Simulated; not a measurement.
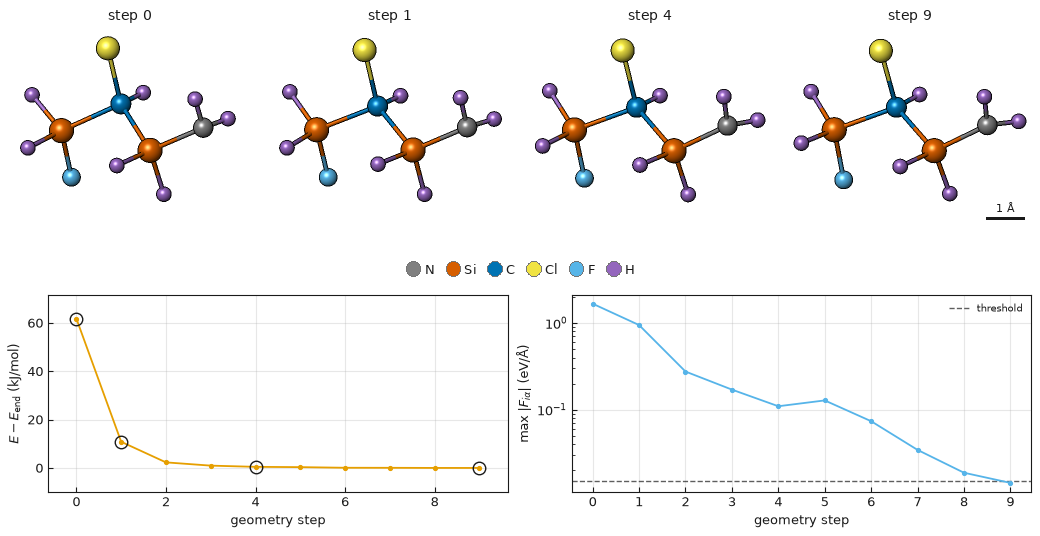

Frames of a relaxation of CH7ClFNSi2, marked on the history of the run. The picture is a ball-and-stick view, seen at a tilt.

The run was meant to prepare an end point of a later path (inversion) calculation, from a guessed geometry; whether the relaxed structure still is that end point isn't judged here.

Method: RKS B3LYP/def2-SVP.

Input file:
```yaml
crystal:
  periodic: [false, false, false]
  atoms:
    - { symbol: "N", position_ang: [-1.8906, -0.9532, -1.2781] }
    - { symbol: Si, position_ang: [-0.828, 0.2346, -0.6962] }
    - { symbol: C, position_ang: [0.4799, -0.5199, 0.2982] }
    - { symbol: Cl, position_ang: [-0.1245, -1.4687, 1.6371] }
    - { symbol: Si, position_ang: [1.4979, 0.8618, 0.979] }
    - { symbol: F, position_ang: [2.2596, 1.6333, -0.2017] }
    - { symbol: H, position_ang: [-1.4447, -1.5996, -1.8638] }
    - { symbol: H, position_ang: [-2.32, -1.3992, -0.5201] }
    - { symbol: H, position_ang: [-0.281, 0.9174, -1.8588] }
    - { symbol: H, position_ang: [-1.6363, 1.1979, 0.1066] }
    - { symbol: H, position_ang: [1.1202, -1.2038, -0.2568] }
    - { symbol: H, position_ang: [0.6989, 1.8737, 1.7559] }
    - { symbol: H, position_ang: [2.489, 0.391, 1.9134] }
basis:
  gaussian: { orbitals: def2-SVP }
hamiltonian:
  xc: b3lyp
relax:
  f_tol: 0.015
  max_steps: 40
```

Command:
```bash
dft run input.yaml --threads 2 --pin off --max-ram 3072MiB --backend cpu --events-out ev --progress --plain --runs-dir out
```

Describe the path.

Answer. Over 9 geometry steps the energy falls by 61.8 kJ/mol. The largest force component goes from 1.7 to 0.014 eV/Å. The largest move after the best rigid fit is that of H7, 0.34 Å. Largest moves by element: H 0.34 Å, F 0.22 Å, Cl 0.22 Å, Si 0.21 Å, C 0.16 Å, N 0.14 Å. Among the contacts that change: Si2–Si5 2.934 → 3.263 Å, Si2–C3 1.808 → 1.915 Å, C3–Cl4 1.749 → 1.844 Å, Si5–H13 1.441 → 1.485 Å. Bond angles that change, for instance: Si2–C3–Si5 106.8° → 118.3°, Si2–N1–H8 109.2° → 119.9°, Si2–N1–H7 112.5° → 120.0°. From step 0 to 1: H atoms move most (0.18 Å), energy −50.9 kJ/mol. From step 1 to 4: H12 moves most (0.14 Å), energy −10.4 kJ/mol. From step 4 to 9: F and H atoms move most (0.08 Å), energy −0.45 kJ/mol.

The B3LYP/def2-SVP relaxation behind this (13 atoms in its input) took 43 s (wall time) on 2 threads of AMD EPYC 7B13 (Zen 3), with a peak memory of 0.36 GiB. The host was shared, and the program was a development build.
